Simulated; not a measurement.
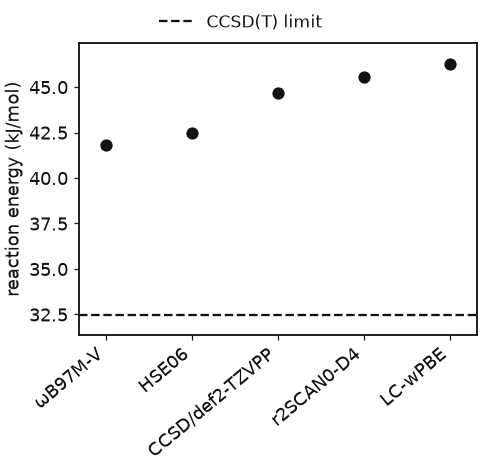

Electronic reaction energy of CHBrClFO (OC(F)(Cl)Br) + HCl (Cl) → CBrCl₂F (FC(Cl)(Cl)Br) + H₂O (O) (SMILES in brackets) at several levels (functionals in def2-TZVPP unless a basis is named), isolated molecules at PBE0-D4 triple-zeta geometries, minima by their frequencies, no zero-point or thermal terms. The line is frozen-core CCSD(T) at the basis limit (MP2 extrapolated from triple and quadruple zeta, plus CCSD(T) less MP2 in a smaller set). No dispersion term is added to HSE06 and LC-wPBE. The distance of CCSD/def2-TZVPP to the limit includes basis error. The limit lies 9.2 kJ/mol from CCSD(T)/def2-TZVPP, so the line itself is uncertain by a part of that.

Question: What do zero-point energy and temperature add?

Answer: Zero-point change 2.2 kJ/mol; at 298.15 K and 1 bar the CCSD(T) limit plus thermal terms gives an enthalpy of reaction of 35.8 and a free energy of 33.8 kJ/mol (harmonic PBE0-D4 modes, ideal gas).

Question: What range do the values span, the line included?

Answer: From 32.5 kJ/mol (CCSD(T) limit) to 46.3 kJ/mol (LC-wPBE).

Known limits of this run: no scalar relativity up to krypton; outer-core shells are correlated without core-valence functions, which makes the correlated values less sure.
